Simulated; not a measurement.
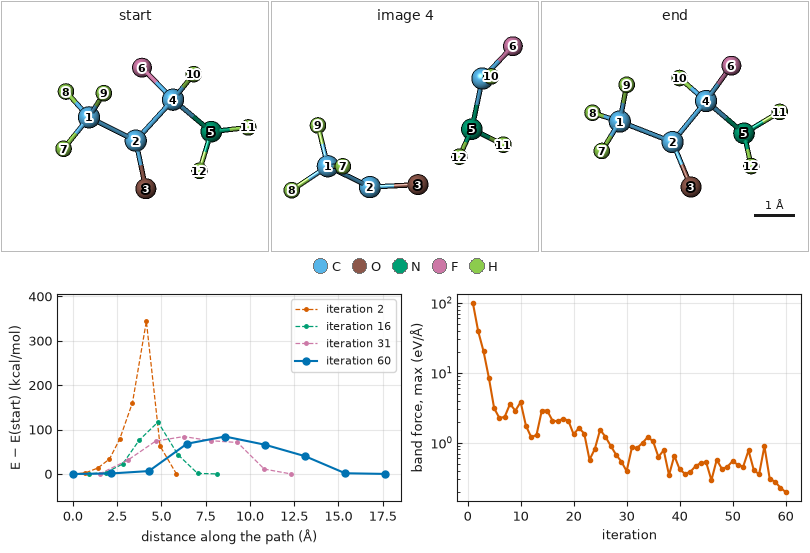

A search for the minimum-energy path of C3H6FNO by the nudged elastic band. Images are numbered from 0 (start) to 8 (end). The plot follows the band through its iterations. The picture is a ball-and-stick view, seen at a tilt.

All numbers below come from UKS PBE0/STO-3G. Set-up: 7 movable images; climbing image; force threshold 0.03 eV/Å; iteration limit 60; starting path through a guess of the saddle point.

> How did the profile develop, and is the result final?

The result isn't final. The band hadn't converged when the run stopped after 60 iterations. The largest component of the band force went from 99 to 0.2 eV/Å. The barrier read from it is provisional, though the highest image hardly moved in the last two iterations. The first iteration put the highest image at 761.6 kcal/mol. The barrier is about 84.4 kcal/mol in both directions, with image 4 at the top; the ends have nearly the same energy.

Limits of the set-up: STO-3G is a minimal basis, so the numbers are rough.

The PBE0/STO-3G path search behind this (12 atoms in its input) lasted 26 min of wall time on one thread of Arm Neoverse V1, with a peak memory of 0.15 GiB. The host was shared, so the time is rough. The program was a development build.
